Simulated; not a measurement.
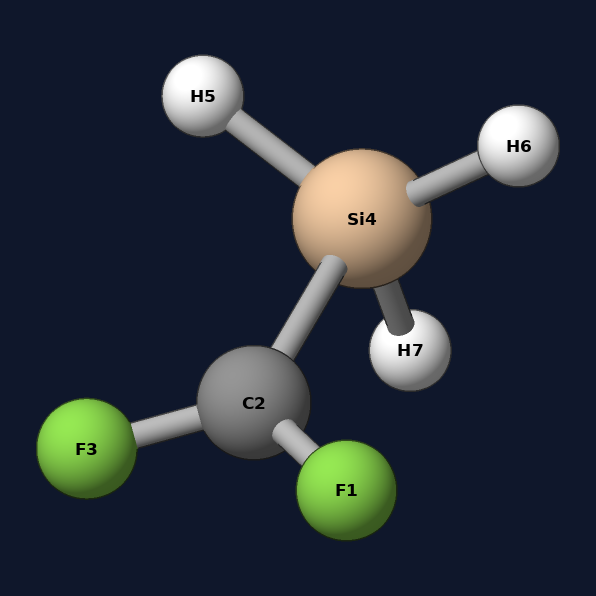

The questions are on Mulliken charges. Charge +1, singlet. Computed geometry: PBE0-D4/def2-TZVP optimisation. No frequency run is at hand to confirm it as a minimum. Properties computed with RKS PBE0-D4/def2-TZVP.

Give the Mulliken charges atom by atom.

```json
{"atom": "F1", "value (e)": "0.05"}
{"atom": "C2", "value (e)": "0.43"}
{"atom": "F3", "value (e)": "0.05"}
{"atom": "Si4", "value (e)": "0.16"}
{"atom": "H5", "value (e)": "0.11"}
{"atom": "H6", "value (e)": "0.11"}
{"atom": "H7", "value (e)": "0.11"}
```

Mulliken values depend strongly on the basis set and can even reverse the polarity of a bond.

The PBE0-D4/def2-TZVP run behind this (7 atoms in its input) needed 64 s of wall time on 2 threads of Arm Neoverse V2. The host was shared, and the program was a development build.
